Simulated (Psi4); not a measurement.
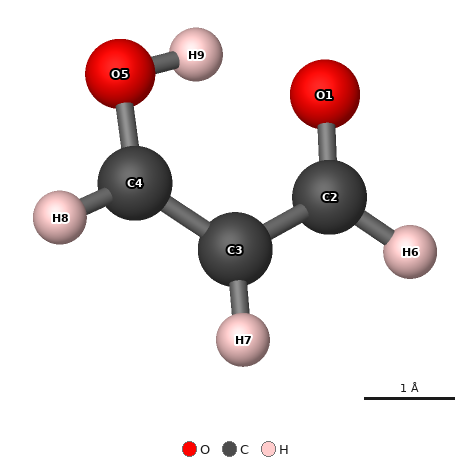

Fig. 1: The structure as given in the input (ball-and-stick view, seen at a tilt; atoms are numbered from 1 in the order of the input). Bond lengths as drawn: C–C 1.36 to 1.43 Å, C–H 1.08 to 1.10 Å, C–O 1.23 to 1.31 Å and H–O 1.01 Å.

# Run report: C3H4O2, energy and gradient calculation

System: C3H4O2, SMILES O=CC=CO.
Method: r2SCAN/aug-cc-pVDZ, RKS (Psi4 1.11).

The run did not end well. The geometry comes from this level: PBE0-D4/def2-TZVP.

### Input file (calc.inp)
```
memory 1600 MB

molecule {
  0 1
  O     -0.705100     1.593700     0.176500
  C      0.445800     1.145900     0.180700
  C      0.748800    -0.238600     0.008600
  C     -0.279100    -1.113300    -0.170200
  O     -1.534500    -0.755100    -0.193000
  H      1.287900     1.843400     0.323800
  H      1.771200    -0.587100     0.019200
  H     -0.119600    -2.180300    -0.307200
  H     -1.526800     0.245100    -0.055400
  symmetry c1
}

set {
  basis    aug-cc-pVDZ
  scf_type df
  soscf    true
}

result, w = gradient('r2scan', return_wfn=True)
print_variables()
```

Run on 1 thread of Intel Xeon (Granite Rapids), 176 GiB of memory available, shared host.

Launched with:
```bash
psi4 -i calc.inp -o calc.out -n 1
```

### What the program printed
```
Psi4 1.11 release

gradient() will perform analytic gradient computation.

   => Loading Basis Set <=

    Name: AUG-CC-PVDZ
    Role: ORBITAL
    Keyword: BASIS

         ---------------------------------------------------------
                                   SCF
                              RKS Reference
                        1 Threads,   1525 MiB Core
         ---------------------------------------------------------

  ==> Geometry <==

    Molecular point group: c1
    Full point group: C1

    Geometry (in Angstrom), charge = 0, multiplicity = 1:

       Center              X                  Y                   Z               Mass
    ------------   -----------------  -----------------  -----------------  -----------------
         O           -0.380022393409     1.451281753083     0.177256298358    15.994914619570
         C            0.770877606591     1.003481753083     0.181456298358    12.000000000000
         C            1.073877606591    -0.381018246917     0.009356298358    12.000000000000
         C            0.045977606591    -1.255718246917    -0.169443701642    12.000000000000
         O           -1.209422393409    -0.897518246917    -0.192243701642    15.994914619570
         H            1.612977606591     1.700981753083     0.324556298358     1.007825032230
         H            2.096277606591    -0.729518246917     0.019956298358     1.007825032230
         H            0.205477606591    -2.322718246917    -0.306443701642     1.007825032230
         H           -1.201722393409     0.102681753083    -0.054643701642     1.007825032230

  Running in c1 symmetry.

  Rotational constants: A =      0.33155  B =      0.17808  C =      0.11585 [cm^-1]
  Rotational constants: A =   9939.74824  B =   5338.59738  C =   3473.17153 [MHz]
  Nuclear repulsion =  166.639808201087760

  Charge       = 0
  Multiplicity = 1
  Electrons    = 38
  Nalpha       = 19
  Nbeta        = 19

  ==> Algorithm <==

  SCF Algorithm Type is DF.
  DIIS enabled.
  MOM disabled.
  Fractional occupation disabled.
  Guess Type is SAD.
  Energy threshold   = 1.00e-08
  Density threshold  = 1.00e-08
  Integral threshold = 1.00e-12

  ==> Primary Basis <==

  Basis Set: AUG-CC-PVDZ
    Blend: AUG-CC-PVDZ
    Number of shells: 65
    Number of basis functions: 151
    Number of Cartesian functions: 161
    Spherical Harmonics?: true
    Max angular momentum: 2

  ==> DFT Potential <==

   => LibXC <=

    Version 7.1.2

   => Composite Functional: R2SCAN <=

    r2SCAN Meta-GGA XC Functional  (0.1021/acs.jpclett.0c02405)

    Deriv               =              1
    GGA                 =           TRUE
    Meta                =           TRUE

    Exchange Hybrid     =          FALSE
    MP2 Hybrid          =          FALSE

   => Exchange Functionals <=

    1.0000   XC_MGGA_X_R2SCAN

   => Correlation Functionals <=

    1.0000   XC_MGGA_C_R2SCAN

   => LibXC Density Thresholds  <==

    XC_MGGA_C_R2SCAN:  1.00E-15
    XC_MGGA_X_R2SCAN:  1.00E-11

   => Molecular Quadrature <=

    Radial Scheme          =       TREUTLER
    Pruning Scheme         =           NONE
    Nuclear Scheme         =       TREUTLER

    Blocking Scheme        =         OCTREE
    BS radius alpha        =              1
    Pruning alpha          =              1
    Radial Points          =             75
    Spherical Points       =            302
    Total Points           =         194451
    Total Blocks           =           1490
    Max Points             =            256
    Max Functions          =            151
    Weights Tolerance      =       1.00E-15

   => Loading Basis Set <=

    Name: (AUG-CC-PVDZ AUX)
    Role: JKFIT
    Keyword: DF_BASIS_SCF

  ==> Integral Setup <==

  DFHelper Memory: AOs need 0.101 GiB; user supplied 0.101 GiB.
  SCF_SUBTYPE=INCORE selected. In-core MEM_DF algorithm will be used.
  Using in-core AOs.

  ==> MemDFJK: Density-Fitted J/K Matrices <==

    J tasked:                   Yes
    K tasked:                    No
    wK tasked:                   No
    Memory [MiB]:               103
    Algorithm:                 Core
    Schwarz Cutoff:           1E-12
    Mask sparsity (%):       0.0000
    Fitting Condition:        1E-10

   => Auxiliary Basis Set <=

  Basis Set: (AUG-CC-PVDZ AUX)
    Blend: AUG-CC-PVDZ-JKFIT
    Number of shells: 188
    Number of basis functions: 558
    Number of Cartesian functions: 645
    Spherical Harmonics?: true
    Max angular momentum: 3

  Cached 50.0% of DFT collocation blocks in 0.996 [GiB].

  Minimum eigenvalue in the overlap matrix is 3.6443330887E-05.
  Reciprocal condition number of the overlap matrix is 3.1529644738E-06.
    Using symmetric orthogonalization.

  ==> Pre-Iterations <==

  SCF Guess: Superposition of Atomic Densities via on-the-fly atomic UHF (no occupation information).

   -------------------------
    Irrep   Nso     Nmo
   -------------------------
     A        151     151
   -------------------------
    Total     151     151
   -------------------------

  ==> Iterations <==

                           Total Energy        Delta E     RMS |[F,P]|

   @DF-RKS iter SAD:  -266.51632260806275   -2.66516e+02   0.00000e+00
   @DF-RKS iter   1:  -266.69437025290460   -1.78048e-01   5.60312e-03 ADIIS/DIIS
   @DF-RKS iter   2:  -266.47256433236970    2.21806e-01   7.07730e-03 ADIIS/DIIS

RuntimeError:
Fatal Error: Vx: RKS does not support rotated V builds for MGGA's

Printing out the relevant lines from the Psithon --> Python processed input file:
    """)
    core.IO.set_default_namespace("")
    core.set_global_option("BASIS", "aug-cc-pVDZ")
    core.set_global_option("SCF_TYPE", "df")
    core.set_global_option("SOSCF", "true")
--> result, w = gradient('r2scan', return_wfn=True)
    print_variables()

!----------------------------------------------------------------------------------!
!                                                                                  !
! Fatal Error: Vx: RKS does not support rotated V builds for MGGA's                !
!                                                                                  !
!----------------------------------------------------------------------------------!

    Psi4 run time: 0:00:08.60
```

### What the run reported

```tsv
quantity	value
outcome	ended with an error
wall time	9.6 s
peak memory	1.3 GiB
```

The run ended with an error: “Fatal Error: Vx: RKS does not support rotated V builds for MGGA's”
